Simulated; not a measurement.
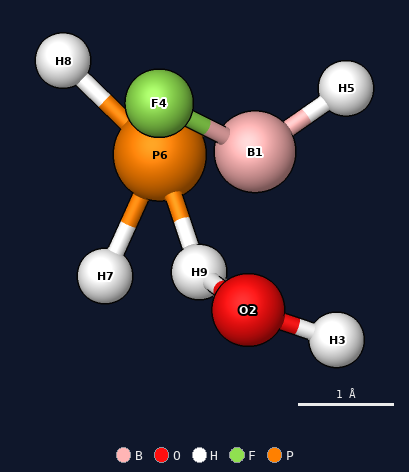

Figure 1. The starting structure (ball-and-stick view, seen at a tilt; atoms are numbered from 1 in the order of the input). Bond lengths as drawn: B–F 1.32 Å, B–H 1.19 Å, H–O 1.01 to 1.12 Å and H–P 1.40 to 1.42 Å.

# Run report: BPH₅OF, geometry relaxation

The run: geometry relaxation of BPH₅OF. Method and program: RKS PBE0-D4/6-31G*.

The input holds or restrains some coordinates. It belongs to a series of runs on one base structure; here: pulled along the bonds that form and break, towards end A. Figures and captions count atoms from 1; the log counts them from 0 in places.

**Input file**
```yaml
crystal:
  periodic: [false, false, false]
  atoms:
    - { symbol: B, position_ang: [0.0, 0.0, 0.0] }
    - { symbol: O, position_ang: [0.0, 0.0, 1.76] }
    - { symbol: H, position_ang: [-0.9095, -0.2814, 2.0971] }
    - { symbol: F, position_ang: [1.1431, 0.0, -0.66] }
    - { symbol: H, position_ang: [-1.0305, 0.0, -0.595] }
    - { symbol: P, position_ang: [0.0991, 2.0949, 0.6969] }
    - { symbol: H, position_ang: [0.6595, 2.1347, 2.001] }
    - { symbol: H, position_ang: [0.9104, 2.8515, -0.1895] }
    - { symbol: H, position_ang: [0.0529, 1.1187, 1.6935] }
basis:
  gaussian: { orbitals: "6-31G*" }
hamiltonian:
  xc: pbe0
  dispersion: d4
relax:
  f_tol: 0.15
  max_steps: 25
  restrain:
    - { distance: [0, 5], at: 3.11, k: 30.0 }
    - { distance: [8, 1], at: 2.21, k: 30.0 }
    - { distance: [0, 1], at: 1.41, k: 30.0 }
    - { distance: [8, 5], at: 1.42, k: 30.0 }
```

Launched with:
```bash
dft run input.yaml --threads 1 --pin off --max-ram 2048MiB --backend cpu --events-out ev --progress --plain --runs-dir out
```

**What the program printed**
```
The last accepted step is kept in [file] (removed where the run ends without a failure and the disk answers)
Engine: dft, aarch64-unknown-linux-gnu
Functional definition: PBE0
  parameter a = 0.25
  parameter kappa = 0.804
  parameter beta = 0.06672455060314922
  exchange = (1 - a)*pbe_x(kappa = kappa, mu = beta*pi^2/3) + a*exact_x
  correlation = pbe_c(beta = beta)
781 factors; integrals over basis functions are off by at most 5.4e-4 eV
mean field evaluation 1: about -14793.9326 eV, gradient 4.0e1 eV
mean field evaluation 2: about -14791.0128 eV, gradient 5.9e1 eV
mean field evaluation 4: about -14796.8431 eV, gradient 2.2e0 eV
mean field evaluation 8: about -14796.8694 eV, gradient 3.2e-2 eV
mean field evaluation 16: about -14796.8694 eV, gradient 6.9e-5 eV
mean field -14796.86943609 eV, -543.7749220981 hartree, gradient 6.9e-5 eV, S^2 0.000000; 0 other end points of the search recorded, 0 dependent functions left out
the calculation of the forces begins
reference -14796.86945704 eV, -543.7749228678 hartree; 21, 21 occupied and 53, 53 virtual orbitals, 781 factors
relax step   1: F+E_penalty+E_count = -14797.00009047 eV  Δ(F+E_penalty+E_count) = +0.000e0 eV  max|allowed force component| = 5.942e0 eV/Å  E_restraint = 31.75497816 eV  max|allowed force component, restraints' pulls added| = 3.555e1 eV/Å  Δτ_max = 0.0000 Å  (26 SCF iters, accepted)
  distance B 0 - P 5 = 2.2100 Å
  distance H 8 - O 1 = 1.1219 Å
  distance B 0 - O 1 = 1.7600 Å
  distance H 8 - P 5 = 1.3958 Å
these checks for a lower state are left out or cut short: starts, cluster_reference, orbital_swaps, neighbouring_geometries, increment
781 factors; integrals over basis functions are off by at most 8.4e-4 eV
mean field -14797.28099002 eV, -543.7900464258 hartree, gradient 2.3e-5 eV, S^2 0.000000; 0 other end points of the search recorded, 0 dependent functions left out
[... from here on the field's lines of each further geometry are left out, up to the last ...]
relax step   2: F+E_penalty+E_count = -14797.40849726 eV  Δ(F+E_penalty+E_count) = -4.084e-1 eV  max|allowed force component| = 3.728e0 eV/Å  E_restraint = 16.68894814 eV  max|allowed force component, restraints' pulls added| = 2.576e1 eV/Å  Δτ_max = 0.1949 Å  (33 SCF iters, accepted)
relax step   3: F+E_penalty+E_count = -14798.24276742 eV  Δ(F+E_penalty+E_count) = -8.343e-1 eV  max|allowed force component| = 3.618e0 eV/Å  E_restraint = 5.88760035 eV  max|allowed force component, restraints' pulls added| = 1.588e1 eV/Å  Δτ_max = 0.1949 Å  (34 SCF iters, accepted)
relax step   4: F+E_penalty+E_count = -14799.39553024 eV  Δ(F+E_penalty+E_count) = -1.153e0 eV  max|allowed force component| = 2.563e0 eV/Å  E_restraint = 0.85066459 eV  max|allowed force component, restraints' pulls added| = 6.287e0 eV/Å  Δτ_max = 0.1949 Å  (28 SCF iters, accepted)
relax step   5: F+E_penalty+E_count = -14800.70639487 eV  Δ(F+E_penalty+E_count) = -1.311e0 eV  max|allowed force component| = 2.107e0 eV/Å  E_restraint = 0.04797767 eV  max|allowed force component, restraints' pulls added| = 2.107e0 eV/Å  Δτ_max = 0.1939 Å  (28 SCF iters, accepted)
relax step   6: F+E_penalty+E_count = -14801.54119002 eV  Δ(F+E_penalty+E_count) = -8.348e-1 eV  max|allowed force component| = 1.840e0 eV/Å  E_restraint = 0.03396580 eV  max|allowed force component, restraints' pulls added| = 1.957e0 eV/Å  Δτ_max = 0.1977 Å  (27 SCF iters, accepted)
relax step   7: F+E_penalty+E_count = -14802.12881358 eV  Δ(F+E_penalty+E_count) = -5.876e-1 eV  max|allowed force component| = 1.315e0 eV/Å  E_restraint = 0.01984474 eV  max|allowed force component, restraints' pulls added| = 1.038e0 eV/Å  Δτ_max = 0.1920 Å  (27 SCF iters, accepted)
relax step   8: F+E_penalty+E_count = -14802.38110223 eV  Δ(F+E_penalty+E_count) = -2.523e-1 eV  max|allowed force component| = 1.339e0 eV/Å  E_restraint = 0.01574895 eV  max|allowed force component, restraints' pulls added| = 5.591e-1 eV/Å  Δτ_max = 0.1998 Å  (27 SCF iters, accepted)
relax step   9: F+E_penalty+E_count = -14802.47957562 eV  Δ(F+E_penalty+E_count) = -9.847e-2 eV  max|allowed force component| = 9.896e-1 eV/Å  E_restraint = 0.02045660 eV  max|allowed force component, restraints' pulls added| = 9.963e-1 eV/Å  Δτ_max = 0.1934 Å  (26 SCF iters, accepted)
the calculation of the forces begins
reference -14802.41157285 eV, -543.9785918674 hartree; 21, 21 occupied and 53, 53 virtual orbitals, 781 factors
relax step  10: F+E_penalty+E_count = -14802.52730062 eV  Δ(F+E_penalty+E_count) = -4.773e-2 eV  max|allowed force component| = 8.760e-1 eV/Å  E_restraint = 0.01789751 eV  max|allowed force component, restraints' pulls added| = 8.944e-2 eV/Å  Δτ_max = 0.1490 Å  (27 SCF iters, accepted)
  distance B 0 - P 5 = 3.1208 Å
  distance H 8 - O 1 = 2.2179 Å
  distance B 0 - O 1 = 1.3781 Å
  distance H 8 - P 5 = 1.4199 Å
781 factors; integrals over basis functions are off by at most 8.2e-4 eV
mean field evaluation 96: about -14802.4116 eV, gradient 1.4e-4 eV
```

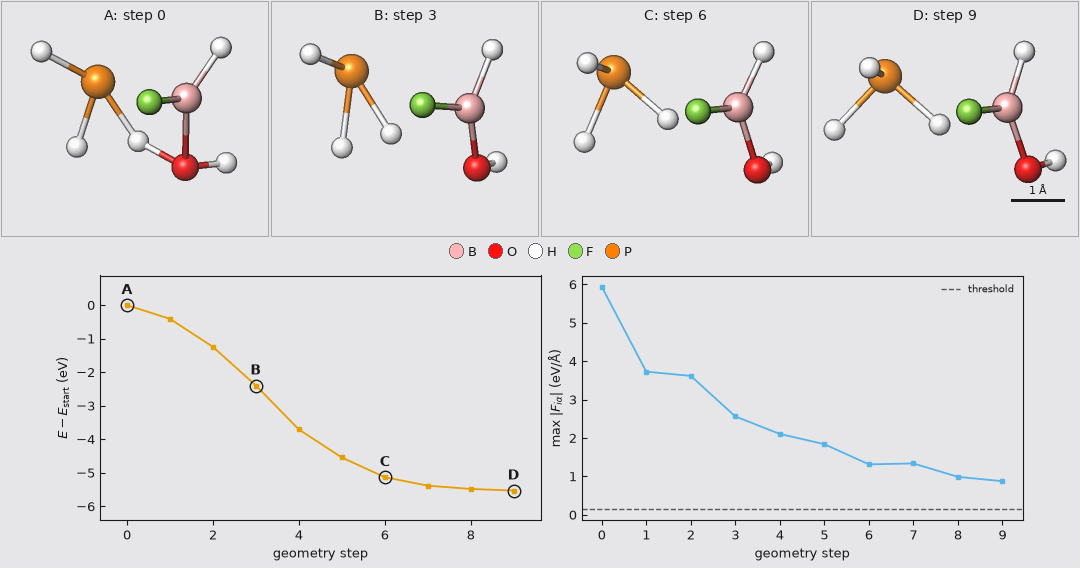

Figure 2. Frames of the restrained relaxation (ball-and-stick view, seen at a tilt) above the curves, on which the letters mark them (the first geometry is step 0 here and step 1 in the log).

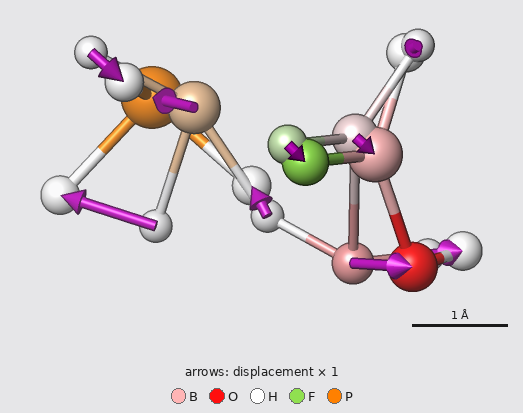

Figure 3. Start (faint) and end (solid) with the displacements as pink arrows, at true length (ball-and-stick view, seen at a tilt). The two geometries are laid on each other by the best rigid fit. Over 9 geometry steps the energy falls by 5.527 eV. The largest force component goes from 5.9 to 0.88 eV/Å. H7 moves most after the best rigid fit: 1.08 Å. Largest moves by element: H 1.08 Å, O 0.86 Å, P 0.74 Å, B 0.28 Å, F 0.26 Å. Distances before and after: O2–H9 1.122 → 2.218 Å, B1–O2 1.760 → 1.378 Å, O2–H3 1.010 → 0.967 Å, P6–H9 1.396 → 1.420 Å. Bonds break: O2–H9 (1.12 → 2.22 Å). Among the angles that change: H8–P6–H9 146.9° → 93.6°, H7–P6–H9 51.5° → 92.8°, H7–P6–H8 109.4° → 93.0°. (Atoms are counted from 1 in the order of the input.)

```
mean field -14802.41155189 eV, -543.9785910971 hartree, gradient 1.7e-5 eV, S^2 0.000000; 1 other end points of the search recorded, 0 dependent functions left out
the calculation of the forces begins
reference -14802.41157285 eV, -543.9785918674 hartree; 21, 21 occupied and 53, 53 virtual orbitals, 781 factors
Total energy: -14802.52732158 eV, -543.9828455547 hartree
Atom 0 at    -0.027987    -0.238739     0.124683 Å, force    -0.050101    -0.725307     0.861753 eV/Å
Atom 1 at    -0.048370    -0.777771     1.392871 Å, force    -0.069440     0.152901    -0.875973 eV/Å
Atom 2 at    -0.939913    -0.743265     1.765324 Å, force     0.082932    -0.057443    -0.055924 eV/Å
Atom 3 at     1.132216    -0.217953    -0.505898 Å, force     0.089442    -0.038407    -0.037834 eV/Å
Atom 4 at    -1.008091     0.161142    -0.428538 Å, force    -0.078839     0.018054    -0.063442 eV/Å
Atom 5 at    -0.017272     2.754506     1.007591 Å, force    -0.039896     0.349889     0.115964 eV/Å
Atom 6 at     1.002043     3.139910     1.918864 Å, force     0.007391     0.043231     0.026700 eV/Å
Atom 7 at     0.914379     2.404921    -0.000522 Å, force     0.025419    -0.027416    -0.057970 eV/Å
Atom 8 at    -0.082006     1.435650     1.529626 Å, force     0.033091     0.284497     0.086726 eV/Å
Dipole moment:    -0.260714    -0.080004     0.181918 e Å
```

**Trajectory as extended XYZ (Å, eV, eV/Å), 10 frames, from step=1 to step=10**
```
9
Properties=species:S:1:pos:R:3:forces:R:3 step=1 energy=-14797.00009
B     0.0000    0.0000    0.0000    0.5285   4.7767   1.3372
O     0.0000    0.0000    1.7600   -1.8951  -3.0037   0.2336
H    -0.9095   -0.2814    2.0971    1.3996   0.2420  -0.4298
F     1.1431    0.0000   -0.6600    0.7519  -2.3139  -0.1458
H    -1.0305    0.0000   -0.5950   -0.3352  -1.1467   0.4795
P     0.0991    2.0949    0.6969   -2.1698   5.9423  -5.6044
H     0.6595    2.1347    2.0010    1.1009   0.6951  -0.0135
H     0.9104    2.8515   -0.1895    0.5442  -0.0498   0.7373
H     0.0529    1.1187    1.6935    0.0749  -5.1420   3.4059
9
Properties=species:S:1:pos:R:3:forces:R:3 step=2 energy=-14797.40850
B    -0.0002   -0.1144    0.0209   -0.1372   3.2173   2.0200
O    -0.0170   -0.1590    1.6954   -0.5076  -1.4166  -1.1574
H    -0.9115   -0.2951    2.0965    0.6524  -0.4107  -0.8659
F     1.1444   -0.0267   -0.6559   -0.3262  -1.4933   0.9452
H    -1.0323   -0.0146   -0.5872    0.0328  -0.9582   0.3991
P     0.0741    2.2865    0.7220   -3.7284   3.6590  -1.8212
H     0.6751    2.1481    2.0039    1.1941   1.1861   0.6568
H     0.9262    2.8652   -0.1920    1.7521  -0.2505   0.1215
H     0.0661    1.2284    1.7004    1.0679  -3.5330  -0.2981
9
Properties=species:S:1:pos:R:3:forces:R:3 step=3 energy=-14798.24277
B    -0.0093   -0.2239    0.0605   -0.6366   1.8941   2.3628
O    -0.0219   -0.3348    1.6115   -0.3920  -1.2527  -2.2961
H    -0.9104   -0.3038    2.0819    1.2183  -0.3931  -1.5775
F     1.1313   -0.0358   -0.6341   -0.7923  -1.1112   1.4966
H    -1.0288   -0.0235   -0.5812    0.3182  -0.9140   0.5054
P     0.0281    2.4491    0.7529   -3.6182   3.2030   0.4874
H     0.6869    2.1665    2.0138    1.3169   1.8764   0.7753
H     0.9507    2.8554   -0.1921    1.8519  -1.0515  -0.0173
H     0.0984    1.3693    1.6908    0.7339  -2.2509  -1.7365
9
Properties=species:S:1:pos:R:3:forces:R:3 step=4 energy=-14799.39553
B    -0.0273   -0.3019    0.1067   -0.5968   1.8031   0.6036
O    -0.0352   -0.5042    1.5160   -0.5825  -0.2309  -0.8547
H    -0.8813   -0.3088    2.0396    1.4883  -0.6897  -1.8060
F     1.1118   -0.0527   -0.5967   -0.7403  -1.1349   1.4682
H    -1.0223   -0.0409   -0.5706    0.3013  -0.8679   0.6301
P    -0.0351    2.6056    0.8024   -1.5452   2.5635   0.4939
H     0.7122    2.2156    2.0306    1.2511   2.2055   0.4276
H     0.9811    2.8165   -0.1888    0.5472  -1.2629   0.6830
H     0.1211    1.4891    1.6648   -0.1230  -2.3856  -1.6458
9
Properties=species:S:1:pos:R:3:forces:R:3 step=5 energy=-14800.70639
B    -0.0605   -0.2294    0.1323    0.6410  -0.4462  -0.2015
O    -0.0554   -0.6317    1.4629    0.8040   0.3211  -1.1829
H    -0.8327   -0.3758    1.9652   -0.4150  -0.2257  -0.2349
F     1.1172   -0.1424   -0.5524   -1.0982  -0.3029   1.1910
H    -1.0385   -0.0881   -0.5589   -0.0048   0.0755   0.4167
P    -0.0848    2.7786    0.8743    0.6675   0.2092   0.8921
H     0.7670    2.3635    2.0392    0.6457   2.1066  -0.1203
H     0.9834    2.7190   -0.1247   -0.3798  -0.5383   0.8781
H     0.1293    1.5246    1.5662   -0.8605  -1.1993  -1.6382
9
Properties=species:S:1:pos:R:3:forces:R:3 step=6 energy=-14801.54119
B    -0.0670   -0.2353    0.1339    0.7636  -0.8194   0.2252
O    -0.0507   -0.7016    1.4414    0.1234   0.6327  -0.8664
H    -0.8390   -0.4361    1.9396   -0.0004  -0.3875  -0.3292
F     1.1125   -0.1504   -0.5188   -0.7961  -0.1926   0.6788
H    -1.0478   -0.0656   -0.5310   -0.1227   0.1934   0.2392
P    -0.0763    2.8087    0.9098    1.2293  -0.5246   1.3913
H     0.8429    2.5458    2.0488    0.1110   1.8402  -0.4679
H     0.9793    2.6690   -0.0704   -0.3165  -0.2073   0.4845
H     0.0712    1.4837    1.4508   -0.9916  -0.5351  -1.3554
9
Properties=species:S:1:pos:R:3:forces:R:3 step=7 energy=-14802.12881
B    -0.0634   -0.2296    0.1393    0.3458  -1.3146   0.5566
O    -0.0493   -0.7565    1.4254    0.0594   0.7790  -0.8944
H    -0.8397   -0.4910    1.9153   -0.0910  -0.3844  -0.1546
F     1.1045   -0.1741   -0.4991   -0.2275  -0.0162   0.2076
H    -1.0536   -0.0401   -0.5051   -0.1057   0.3136   0.1885
P    -0.0361    2.7983    0.9513    0.6662  -0.1276   1.1712
H     0.9053    2.7271    2.0590   -0.0551   1.0384  -0.4712
H     0.9751    2.6488   -0.0419   -0.0187  -0.1651   0.1566
H    -0.0179    1.4354    1.3598   -0.5734  -0.1229  -0.7602
9
Properties=species:S:1:pos:R:3:forces:R:3 step=8 energy=-14802.38110
B    -0.0190   -0.2242    0.1473    0.0843  -1.3390   0.4723
O    -0.0238   -0.7778    1.4175   -0.0522   0.6317  -0.8925
H    -0.8500   -0.5642    1.8733    0.0172  -0.2479  -0.0906
F     1.1200   -0.3133   -0.5338   -0.1779   0.1499   0.1959
H    -1.0061    0.1398   -0.4322    0.0647   0.1349   0.1448
P    -0.0444    2.7935    0.9805    0.3906   0.1042   0.7206
H     0.9353    2.8566    2.0306   -0.0732   0.5043  -0.2846
H     0.9337    2.5839   -0.0291   -0.0021  -0.1115   0.0340
H    -0.1208    1.4240    1.3499   -0.2514   0.1734  -0.2999
9
Properties=species:S:1:pos:R:3:forces:R:3 step=9 energy=-14802.47958
B    -0.0326   -0.2427    0.1412    0.6963  -0.4635   0.7896
O    -0.0113   -0.7817    1.4142   -0.9896   0.2648  -0.7958
H    -0.9106   -0.7256    1.8062    0.7554  -0.1643  -0.2839
F     1.1403   -0.1998   -0.4947   -0.4637  -0.1266   0.1056
H    -1.0100    0.1967   -0.3952   -0.0316  -0.2124  -0.0274
P    -0.0073    2.7753    0.9819    0.2415   0.3361   0.3009
H     1.0052    3.0270    1.9715   -0.2031  -0.0203  -0.2770
H     0.9299    2.4386   -0.0374   -0.0644  -0.0126   0.1375
H    -0.1786    1.4305    1.4163    0.0593   0.3988   0.0505
9
Properties=species:S:1:pos:R:3:forces:R:3 step=10 energy=-14802.52730
B    -0.0280   -0.2387    0.1247   -0.0501  -0.7253   0.8618
O    -0.0484   -0.7778    1.3929   -0.0694   0.1529  -0.8760
H    -0.9399   -0.7433    1.7653    0.0829  -0.0574  -0.0559
F     1.1322   -0.2180   -0.5059    0.0894  -0.0384  -0.0378
H    -1.0081    0.1611   -0.4285   -0.0788   0.0181  -0.0634
P    -0.0173    2.7545    1.0076   -0.0399   0.3499   0.1160
H     1.0020    3.1399    1.9189    0.0074   0.0432   0.0267
H     0.9144    2.4049   -0.0005    0.0254  -0.0274  -0.0580
H    -0.0820    1.4357    1.5296    0.0331   0.2845   0.0867
```

**Results in brief**

```csv
quantity,value
outcome,converged under the restraints of the input
total energy,−14802.5273 eV
mean-field energy,−14802.4116 eV
"largest force (length of the vector) at the end, held atoms and coordinates included",1.127 eV/Å
hardware,"1 thread of Arm Neoverse V1, 24 GiB of memory available, shared host"
wall time,35 s
peak memory,0.17 GiB
```
